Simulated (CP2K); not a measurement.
# SiHClF2 (SMILES F[SiH](F)Cl): B3LYP/6-31G(d) (spherical functions)

What is the vertical ionisation energy of SiHClF2 at B3LYP/6-31G* (spherical functions)? 

Program for the calculation: CP2K 2026.2.

6 further runs of the same task are left out: 2 that didn't finish, 4 set aside as unsound or not needed. Runs told in other sessions of the task aren't counted.

### Step 1. The molecule

The species is SiHClF2 (5 atoms), meant as a singlet with charge 0. As SMILES, `F[SiH](F)Cl`. The shape is that of a PBE0-D4/def2-TZVP optimisation.

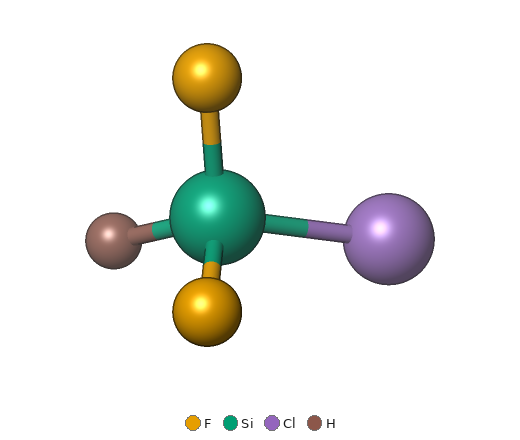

Viewed from a chosen angle; fluorine amber, silicon teal, chlorine purple, hydrogen brown.

### Step 2. A single-point energy at B3LYP/6-31G(d) (spherical functions)

File qs.inp:

```
&GLOBAL
  PROJECT_NAME qs
  RUN_TYPE ENERGY
  PRINT_LEVEL MEDIUM
&END GLOBAL

&FORCE_EVAL
  METHOD QUICKSTEP
  &DFT
    BASIS_SET_FILE_NAME ./6_31gs.basis
    POTENTIAL_FILE_NAME POTENTIAL
    &QS
      METHOD GAPW
      EPS_DEFAULT 1.0E-10
    &END QS
    ! plane-wave cutoff in Ry
    &MGRID
      CUTOFF 280
      REL_CUTOFF 50
      NGRIDS 4
    &END MGRID
    &POISSON
      PERIODIC NONE
      POISSON_SOLVER MULTIPOLE
    &END POISSON
    &SCF
      SCF_GUESS ATOMIC
      EPS_SCF 1.0E-07
      MAX_SCF 80
      ADDED_MOS 3
      &DIAGONALIZATION
        ALGORITHM STANDARD
      &END DIAGONALIZATION
      &MIXING
        METHOD DIRECT_P_MIXING
        ALPHA 0.4
      &END MIXING
    &END SCF
    &XC
      &XC_FUNCTIONAL
        &HYB_GGA_XC_B3LYP
        &END HYB_GGA_XC_B3LYP
      &END XC_FUNCTIONAL
      &HF
        FRACTION 0.2
        &SCREENING
          EPS_SCHWARZ 1.0E-10
        &END SCREENING
        &MEMORY
          MAX_MEMORY 1050
        &END MEMORY
      &END HF
    &END XC
    ! extra output
    &PRINT
      &MOMENTS
        PERIODIC F
        REFERENCE COM
        MAX_MOMENT 1
      &END MOMENTS
      &MO ON
        ENERGIES T
        OCCUPATION_NUMBERS T
        NDIGITS 6
        &EACH
          QS_SCF 0
        &END EACH
        ADD_LAST NUMERIC
      &END MO
      &LOWDIN ON
      &END LOWDIN
      &HIRSHFELD OFF
      &END HIRSHFELD
    &END PRINT
  &END DFT
  &SUBSYS
    ! vacuum box
    &CELL
      ABC 9.6 9.2 9.8
      PERIODIC NONE
    &END CELL
    &COORD
      F     -0.339600    -0.621400     1.420100
      Si     0.095900    -0.000200     0.037800
      F     -0.033500     1.566800     0.156500
      Cl    -1.157500    -0.656000    -1.401500
      H      1.484600    -0.363000    -0.254200
    &END COORD
    &TOPOLOGY
      &CENTER_COORDINATES
      &END CENTER_COORDINATES
    &END TOPOLOGY
    &KIND F
      BASIS_SET 6-31Gs
      POTENTIAL ALL
      LEBEDEV_GRID 194
      RADIAL_GRID 100
    &END KIND
    &KIND Si
      BASIS_SET 6-31Gs
      POTENTIAL ALL
      LEBEDEV_GRID 194
      RADIAL_GRID 100
    &END KIND
    &KIND Cl
      BASIS_SET 6-31Gs
      POTENTIAL ALL
      LEBEDEV_GRID 194
      RADIAL_GRID 100
    &END KIND
    &KIND H
      BASIS_SET 6-31Gs
      POTENTIAL ALL
      LEBEDEV_GRID 194
      RADIAL_GRID 100
    &END KIND
  &END SUBSYS
&END FORCE_EVAL
```

Run with:

```
$ OMP_NUM_THREADS=1 cp2k.psmp -i qs.inp -o qs.out
```

What it wrote:

```text
CP2K| version string:                                       CP2K version 2026.2
[...]
 GLOBAL| Method name                                                        CP2K
[...]
 GLOBAL| Run type                                                         ENERGY
[...]
 DFT| Spin restricted Kohn-Sham (RKS) calculation                            RKS
 DFT| Multiplicity                                                             1
[...]
 DFT| Charge                                                                   0
[...]
 FUNCTIONAL| HYB_GGA_XC_B3LYP:
[...]
 QS| Method:                                                                GAPW
[...]
 QS| Density cutoff [a.u.]:                                                140.0
[...]
 QS| Relative density cutoff [a.u.]:                                        25.0
[...]
                             - Atoms:                                          5
[...]
                             - Spherical basis functions:                     66
[...]
 Number of electrons:                                                         50
[...]
     1 P_Mix/Diag. 0.40E+00    4.1     0.50387058      -950.4953074820 -9.50E+02
[...]
    14 DIIS/Diag.  0.42E-07    1.0     0.00000002      -950.1370731601  1.02E-12
  *** SCF run converged in    14 steps ***
[...]
  Overlap energy of the core charge distribution:               0.00000017739926
  Self energy of the core charge distribution:               -535.04008696990252
  Core Hamiltonian energy:                                   -435.98208096042748
  Hartree energy:                                             120.08507130649296
  Exchange-correlation energy:                                -13.70030423339555
  Hartree-Fock Exchange energy:                               -13.71584328321650
[...]
                     Mulliken Population Analysis
 #  Atom  Element  Kind  Atomic population                           Net charge
       1     F        1          9.364191                             -0.364191
       2     Si       2         12.977692                              1.022308
       3     F        1          9.363868                             -0.363868
       4     Cl       3         17.221100                             -0.221100
       5     H        4          1.073149                             -0.073149
 # Total charge                             50.000000                 -0.000000
[...]
  Dipole moment [Debye]
    X=  0.1195590E+01 Y= -0.2974382E+00 Z= -0.2324626E+00  Total=      1.2537715
 ENERGY| Total FORCE_EVAL ( QS ) energy [hartree]           -950.137073160108571
[...]
```

It took 18 s on 1 thread of Arm Neoverse V2, shared host; peak memory 0.52 GiB.

### Step 3. The doublet cation

File qs.inp:

```
&GLOBAL
    PROJECT_NAME qs
    RUN_TYPE ENERGY
    PRINT_LEVEL MEDIUM
&END GLOBAL

&FORCE_EVAL
    METHOD QS
    &DFT
        BASIS_SET_FILE_NAME ./6_31gs.basis
        POTENTIAL_FILE_NAME POTENTIAL
        CHARGE 1
        MULTIPLICITY 2
        SPIN_POLARIZED T
        ! Quickstep
        &QS
            METHOD GAPW
            EPS_DEFAULT 1.0E-10
        &END QS
        ! plane-wave cutoff in Ry
        &MGRID
            CUTOFF 280
            REL_CUTOFF 50
            NGRIDS 4
        &END MGRID
        ! no periodic images
        &POISSON
            PERIODIC NONE
            POISSON_SOLVER MULTIPOLE
        &END POISSON
        &SCF
            SCF_GUESS ATOMIC
            EPS_SCF 1.0E-07
            MAX_SCF 60
            ADDED_MOS 3
            &DIAGONALIZATION
                ALGORITHM STANDARD
            &END DIAGONALIZATION
            &MIXING
                METHOD DIRECT_P_MIXING
                ALPHA 0.4
            &END MIXING
        &END SCF
        &XC
            &XC_FUNCTIONAL
                &HYB_GGA_XC_B3LYP
                &END HYB_GGA_XC_B3LYP
            &END XC_FUNCTIONAL
            &HF
                FRACTION 0.2
                &SCREENING
                    EPS_SCHWARZ 1.0E-10
                &END SCREENING
                &MEMORY
                    MAX_MEMORY 1050
                &END MEMORY
            &END HF
        &END XC
        &PRINT
            &MOMENTS
                PERIODIC F
                REFERENCE COM
                MAX_MOMENT 1
            &END MOMENTS
            &MO ON
                ENERGIES T
                OCCUPATION_NUMBERS T
                NDIGITS 6
                &EACH
                    QS_SCF 0
                &END EACH
                ADD_LAST NUMERIC
            &END MO
            &LOWDIN ON
            &END LOWDIN
            &HIRSHFELD OFF
            &END HIRSHFELD
        &END PRINT
    &END DFT
    ! atoms, cell and kinds
    &SUBSYS
        ! vacuum box
        &CELL
            ABC 9.6 9.2 9.8
            PERIODIC NONE
        &END CELL
        &COORD
            UNIT bohr
            F     -0.6417510    -1.1742758     2.6836001
            Si     0.1812247    -0.0003779     0.0714316
            F     -0.0633058     2.9608229     0.2957421
            Cl    -2.1873580    -1.2396603    -2.6484512
            H      2.8054874    -0.6859706    -0.4803684
        &END COORD
        &TOPOLOGY
            &CENTER_COORDINATES
            &END CENTER_COORDINATES
        &END TOPOLOGY
        &KIND F
            BASIS_SET 6-31Gs
            POTENTIAL ALL
            LEBEDEV_GRID 194
            RADIAL_GRID 100
        &END KIND
        &KIND Si
            BASIS_SET 6-31Gs
            POTENTIAL ALL
            LEBEDEV_GRID 194
            RADIAL_GRID 100
        &END KIND
        &KIND Cl
            BASIS_SET 6-31Gs
            POTENTIAL ALL
            LEBEDEV_GRID 194
            RADIAL_GRID 100
        &END KIND
        &KIND H
            BASIS_SET 6-31Gs
            POTENTIAL ALL
            LEBEDEV_GRID 194
            RADIAL_GRID 100
        &END KIND
    &END SUBSYS
&END FORCE_EVAL
```

Run with:

```
$ OMP_NUM_THREADS=1 cp2k.psmp -i qs.inp > qs.out 2>&1
```

What it wrote:

```text
CP2K| version string:                                       CP2K version 2026.2
[...]
 GLOBAL| Method name                                                        CP2K
[...]
 GLOBAL| Run type                                                         ENERGY
[...]
 DFT| Spin unrestricted (spin-polarized) Kohn-Sham calculation               UKS
 DFT| Multiplicity                                                             2
[...]
 DFT| Charge                                                                   1
[...]
 FUNCTIONAL| HYB_GGA_XC_B3LYP:
[...]
 QS| Method:                                                                GAPW
[...]
 QS| Density cutoff [a.u.]:                                                140.0
[...]
 QS| Relative density cutoff [a.u.]:                                        25.0
[...]
                             - Atoms:                                          5
[...]
                             - Spherical basis functions:                     66
[...]
 Number of electrons:                                                         25
[...]
     1 P_Mix/Diag. 0.40E+00    4.8     0.23818404      -939.2850152403 -9.39E+02
[...]
    60 DIIS/Diag.  0.50E-06    1.8     0.00000010      -949.6770384610 -5.57E-12
  *** SCF run converged in    60 steps ***
[...]
  Overlap energy of the core charge distribution:               0.00000017739925
  Self energy of the core charge distribution:               -535.04008696990252
  Core Hamiltonian energy:                                   -436.36819290868652
  Hartree energy:                                             120.60681536510516
  Exchange-correlation energy:                                -13.41341278305810
  Hartree-Fock Exchange energy:                               -13.63815294820895
[...]
  Ideal and single determinant S**2 :                    0.750000       0.755100
[...]
                     Mulliken Population Analysis
 #  Atom  Element  Kind  Atomic population (alpha,beta) Net charge  Spin moment
       1     F        1         4.659942     4.627276    -0.287218     0.032667
       2     Si       2         6.455146     6.459863     1.084990    -0.004717
       3     F        1         4.659969     4.626839    -0.286808     0.033130
       4     Cl       3         8.676560     7.959742     0.363698     0.716818
       5     H        4         0.548382     0.326280     0.125338     0.222102
 # Total charge and spin       25.000000    24.000000     1.000000     1.000000
[...]
  Dipole moment [Debye]
    X=  0.1160833E+01 Y= -0.1842594E+01 Z= -0.2922415E+01  Total=      3.6446115
 ENERGY| Total FORCE_EVAL ( QS ) energy [hartree]           -949.677038461002780
[...]
```

Run time: 1.9 min. Hardware: 1 thread of Arm Neoverse V2, shared host; peak memory 0.63 GiB.

### Step 4. Outcome

Level: B3LYP/6-31G* (spherical functions).

| quantity | value |
| --- | --- |
| singlet SiHClF2: total energy | -950.13707 Eh |
| singlet SiHClF2: dipole moment | 1.25 D |
| singlet SiHClF2: HOMO energy | -9.58 eV |
| singlet SiHClF2: LUMO energy | 0.92 eV |
| singlet SiHClF2: HOMO–LUMO gap | 10.50 eV |
| doublet cation: total energy | -949.67704 Eh |
| doublet cation: HOMO energy (highest over α and β) | -17.17 eV |
| doublet cation: LUMO energy (lowest over α and β) | -15.36 eV |
| doublet cation: ⟨S²⟩ | 0.755 |
| vertical ionisation energy (to the doublet cation) | 12.518 eV |

**Reading.** The vertical ionisation energy comes to 12.52 eV (289 kcal/mol). −ε(HOMO) before ionisation, 9.58 eV, is 2.94 eV below this ionisation energy.
